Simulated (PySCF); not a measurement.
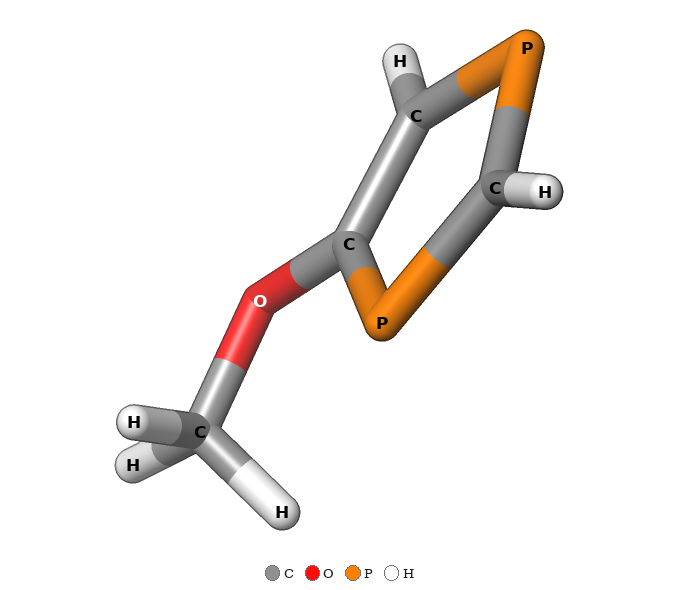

Charge −1, singlet. The computed structure is the end point of a GFN2-xTB optimisation. No frequency run is at hand to confirm it as a minimum. Level of theory: ωB97X-D/def2-SVPD, gas phase (PySCF 2.14.0).

Q: Estimate the HOMO energy (Kohn–Sham orbital).

A: −2.41 eV.

Q: Give the mean static polarisability at this level.

A: 112.7 bohr³.

The geometry is semi-empirical. Around P such bond lengths and angles can be off by a tenth of an ångström or more and by several degrees, and values that hang on the shape move with them.

Cost: the TDDFT wB97X-D/def2-SVPD run behind this (12 atoms in its input) took 77 s (wall time) on one thread (processor not recorded).
